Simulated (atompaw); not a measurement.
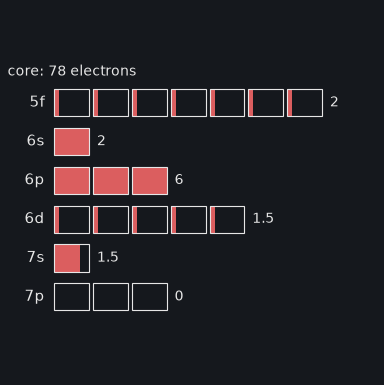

Figure 1. The valence shells of the reference configuration: a box for each of the 2l + 1 orbitals, shaded by the share of the shell that is filled, with the electron count at the right.

# Run report: Pa, pseudopotential generation

Protactinium (Pa, Z = 91), core [Xe] 4f14 5d10, reference valence 5f2 6s2 6p6 6d1.5 7s1.5 7p0, valence charge 13. Computed at this level: PAW (atompaw) potential, LDA (PW92), scalar-relativistic, made with atompaw 4.2.0.5.

Input:
```
Pa 91
LDA-PW scalarrelativistic loggrid 2001 logderivrange -5 5 251
7 7 6 5 0 0
7 0 1.5
7 1 0
6 2 1.5
5 3 2
0 0 0
c
c
c
c
c
v
v
c
c
c
c
v
v
c
c
c
v
c
v
3
3.00 2.65 2.25 2.10
n
n
y
1.55
n
y
1.5
n
custom polynom vanderbiltortho sinc
4 0 troulliermartins
2.75
2.35
3.00
2.90
3.00
3.00
1.55
3.00
```

The lines that ask for output files, and the closing END, are left off the end of the input.

Hardware: 1 CPU thread, shared host.

Launched with:
```bash
atompaw < Pa.input > Pa.log
```

Output:
```
 Completed calculations for Pa (AE)

 Exchange-correlation type: LDA, Perdew-Wang correlation

 Radial integration grid is logarithmic
 r0 =   7.6178356E-05 h =   6.9322304E-03   n =      2001 rmax =   8.0000000E+01

 Scalar relativistic calculation

 AEatom converged in  37 iterations
   nz     =  91.00
   delta  =       1.596800357917E-15

 All Electron Orbital energies:
  n  l      occupancy      energy
  1  0      2.0000000E+00 -8.3031430E+03
  2  0      2.0000000E+00 -1.5460296E+03
  3  0      2.0000000E+00 -3.8877377E+02
  4  0      2.0000000E+00 -9.8227055E+01
  5  0      2.0000000E+00 -2.1632681E+01
  6  0      2.0000000E+00 -3.3422503E+00
  7  0      1.5000000E+00 -3.0598265E-01
  2  1      6.0000000E+00 -1.2888903E+03
  3  1      6.0000000E+00 -3.1723736E+02
  4  1      6.0000000E+00 -7.4857069E+01
  5  1      6.0000000E+00 -1.4439638E+01
  6  1      6.0000000E+00 -1.6262056E+00
  7  1      0.0000000E+00 -8.6408782E-02
  3  2      1.0000000E+01 -2.5423333E+02
  4  2      1.0000000E+01 -5.1034189E+01
  5  2      1.0000000E+01 -6.8149015E+00
  6  2      1.5000000E+00 -1.6660104E-01
  4  3      1.4000000E+01 -2.5633608E+01
  5  3      2.0000000E+00 -1.5416183E-01

 Total energy
   Total                    :   -54384.45238045687438

 ---
 Completed calculations for Pa (SC)

 Exchange-correlation type: LDA, Perdew-Wang correlation

 Radial integration grid is logarithmic
 r0 =   7.6178356E-05 h =   6.9322304E-03   n =      2001 rmax =   8.0000000E+01

 Scalar relativistic calculation

 SCatom converged in   4 iterations
   nz     =  91.00
   delta  =       1.067640207006E-15

 Valence Electron Orbital energies:
  n  l      occupancy      energy
   6  0      2.0000000E+00 -3.3422503E+00
   7  0      1.5000000E+00 -3.0598265E-01
   6  1      6.0000000E+00 -1.6262056E+00
   7  1      0.0000000E+00 -8.6408781E-02
   6  2      1.5000000E+00 -1.6660104E-01
   5  3      2.0000000E+00 -1.5416183E-01

 Total energy
   Total                    :   -54384.45238046142185
   Valence                  :     -968.46949748353359

 PAW parameters:
       lmax =            3
         rc =    3.0133648230640806
        irc =         1528
   rc_shape =    2.6598609026590951
    rc_vloc =    2.2521720716787206
    rc_core =    2.1013298032022694
   Vloc: Norm-conserving Troullier-Martins with l= 4;e=   0.0000E+00
   Projector type: polynomial pseudization + Vanderbilt ortho.
   Sinc^2 compensation charge shape zeroed at   2.6599E+00

 Number of basis functions     8
 No.   n  nodes  l      Energy         Cp coeff         Occ
  1    6    5    0   -0.3342250E+01  0.6286540E+02  0.2000000E+01
  2    7    6    0   -0.3059826E+00  0.2813295E+03  0.1500000E+01
  3    6    4    1   -0.1626206E+01  0.1540230E+02  0.6000000E+01
  4    7    5    1   -0.8640878E-01  0.2189834E+03  0.0000000E+00
  5    6    3    2   -0.1666010E+00  0.3522353E+02  0.1500000E+01
  6  999    4    2    0.1550000E+01  0.1377046E+01  0.0000000E+00
  7    5    1    3   -0.1541618E+00 -0.1423747E+01  0.2000000E+01
  8  999    2    3    0.1500000E+01  0.2715717E+01  0.0000000E+00

 Eigenvalues of overlap operator (in the basis of projectors):
    1        2.39771698E-01
    2        3.07722129E-01
    3        6.76911213E-01
    4        2.87140053E+00
    5        8.93996993E+01
    6        4.66113519E+02
    7        9.24795165E+02
    8        2.98848939E+06

 Orbital leakage outside PAW augmentation regions
   orb  is_core?  %out_of_sphere
   1 0    T           0.00
   2 0    T           0.00
   3 0    T           0.00
   4 0    T          -0.00
   5 0    T           0.00
   6 0    F           0.68
   7 0    F          79.78
   2 1    T           0.00
   3 1    T           0.00
   4 1    T           0.00
   5 1    T           0.00
   6 1    F           5.17
   7 1    F          95.68
   3 2    T           0.00
   4 2    T           0.00
   5 2    T           0.00
   6 2    F          52.60
   4 3    T           0.00
   5 3    F           7.14

 Summary of PAW energies
   Total valence energy     :   -968.46950367774616
   Smooth energy            :     -1.51578208716871
   One center               :   -966.95372159057740
   Smooth kinetic           :     25.73351178815754
   Vloc energy              :    -25.56621369427087
   Smooth exch-corr         :    -10.85964211721307
   One-center xc            :   -887.45510831237766
```

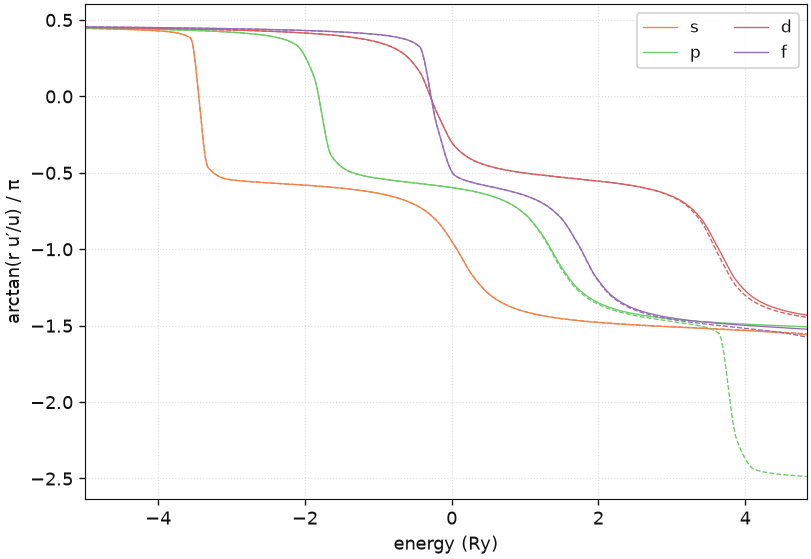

Figure 2. Unwrapped phase arctan(r u′/u) in units of π against energy, all-electron (solid) and pseudo (dashed); the pseudo phase is matched to the all-electron one at the reference energy. Here u = r R(r). A near-vertical step is a level narrower than the spacing of the points behind the curves.

- Range over which the phases agree within 0.05 rad: s: over the whole range drawn; p: up to about 3.0 Ry; d: up to about 3.4 Ry; f: up to about 3.8 Ry.
- Ghost states: Going away from the reference energies, the phases part by more than π/2 in: p at about 3.8 Ry (above its reference energy, pseudo phase lower). Such a step is either a state that only one of the two atoms has or an ordinary level shifted in energy. The separate test gives: ghost state below the valence levels: s at -151.6 eV. The bound ghosts lie below the range of the plot.

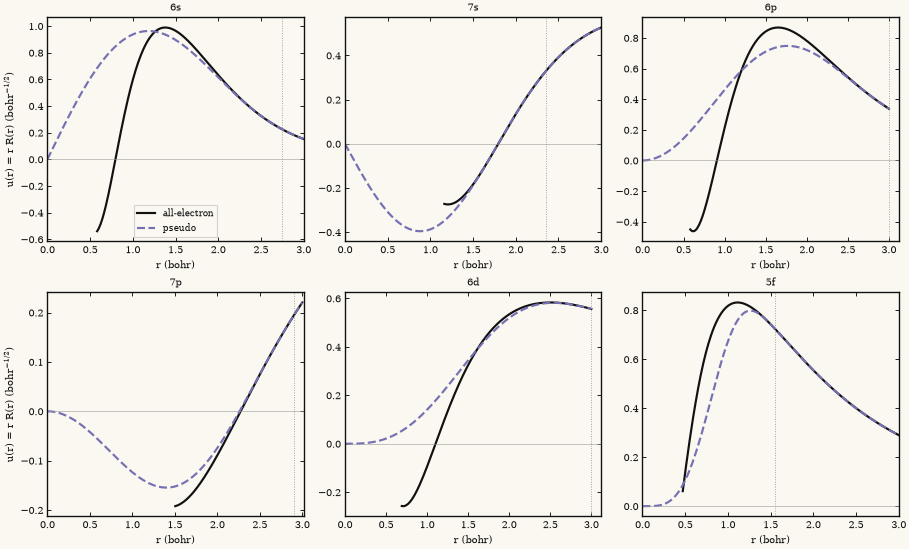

Figure 3. Partial waves u(r) = r R(r), all-electron (solid) and pseudo (dashed). Dotted lines mark the matching radii. The innermost oscillations of some all-electron curves aren't drawn. Pseudo-waves: 6s has no node; 7s has a node at about 1.8 bohr; 6p has no node; 7p has a node at about 2.3 bohr; 6d has no node; 5f has no node. A node in 7s and 7p is allowed, since a lower shell of the same l is also in the valence.

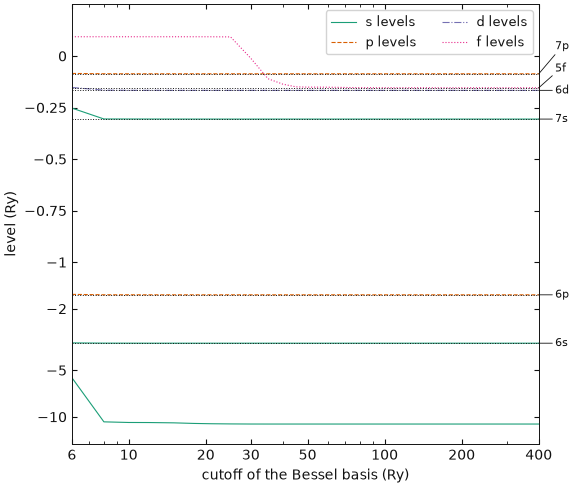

Figure 4. The pseudo-atom Hamiltonian at the reference potential is diagonalised in spherical Bessel functions (20 bohr box) up to the cutoff. Curves: the lowest levels of each channel that holds a bound state. Dotted lines: the all-electron valence levels.

- Ghost states: ghost state below the valence levels: s at -151.6 eV. A ghost is a state of the pseudo-atom that lies below a valence level of its channel, or is bound in a channel without one, and matches no all-electron valence level; bound levels above the valence ones can be real empty states. In Ry: s -11.14.
- All-electron valence levels: 6s: -3.3 Ry; 7s: -0.31 Ry; 6p: -1.63 Ry; 7p: -0.09 Ry; 6d: -0.17 Ry; 5f: -0.15 Ry.
- Onset of the ghost: the lowest s curve lies clearly below the lowest valence level of its channel already at the lowest cutoff, 6 Ry, and ends at -11.14 Ry.

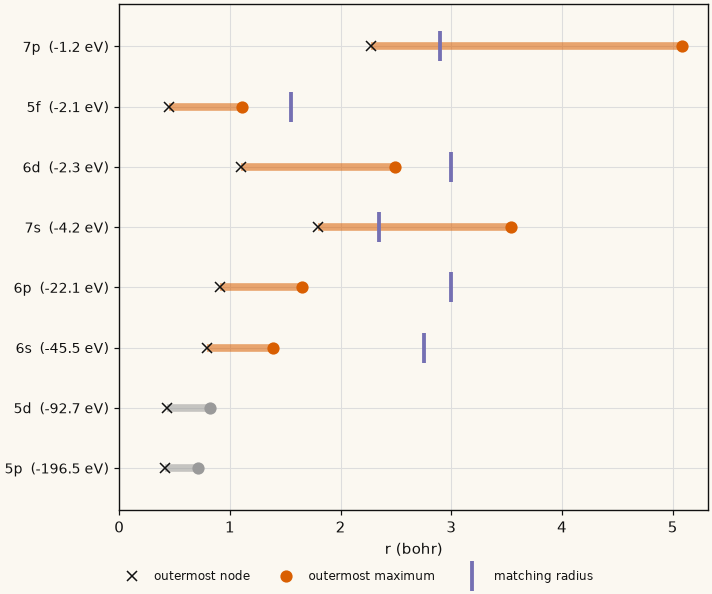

Figure 5. Outer shells of the all-electron reference atom: each bar runs from the outermost node (or the nucleus) to the outermost maximum of u(r); the tick is the radius chosen for the pseudo-wave. Shells without a tick have no pseudo-wave of their own. Levels, nodes and maxima are from ld1.x, scalar-relativistic.

- Radii against the shells: 6s: 2.75 bohr, outside the maximum; 6p: 3.00 bohr, outside the maximum; 7s: 2.35 bohr, between node and maximum; 6d: 3.00 bohr, outside the maximum; 5f: 1.55 bohr, outside the maximum; 7p: 2.90 bohr, between node and maximum.

Summary:

- outcome: generated, with a ghost state
- cutoffs needed: 45 Ry and 80 Ry (the cutoffs, on a coarse ladder, from which the occupation-weighted sum of valence levels, in a spherical-Bessel basis at the reference potential, stays within 10 and 1 mRy of its value at 400 Ry); ghost states and empty shells don't enter this sum
- ghost test: ghost state below the valence levels: s at -151.6 eV (spherical-Bessel basis up to 400 Ry, 20 bohr box)
- lowest eigenvalue of the overlap operator S in a Bessel basis (separate test): 0.22 (s channel)
- overlap eigenvalues printed by atompaw (projector basis): 0.24, 0.308, 0.677, 2.87, 89.4, 466, 925, 2.99e+06
- share of each valence orbital outside the PAW sphere: 6s 1 %, 7s 80 %, 6p 5 %, 7p 96 %, 6d 53 %, 5f 7 %
- range over which the phases arctan(r u′/u) at the test radius agree within 0.05 rad (a looser test near the poles than one of phase shifts): s: over the whole range computed; p: up to about 3.0 Ry; d: up to about 3.4 Ry; f: up to about 3.8 Ry
- valence energy, all-electron and PAW: −968.4695 and −968.4695 Ry
- wall time: 22 s

Notes:

The potential has a bound ghost state, so it can't be used as it stands. The largest overlap eigenvalue is huge, which shows projectors of very large norm; these can arise where the partial waves of a channel are much alike inside the sphere. The scattering phases part by more than π/2 and stay apart in p from about 3.8 Ry: a level there is either far displaced or one that only the pseudo-atom has.
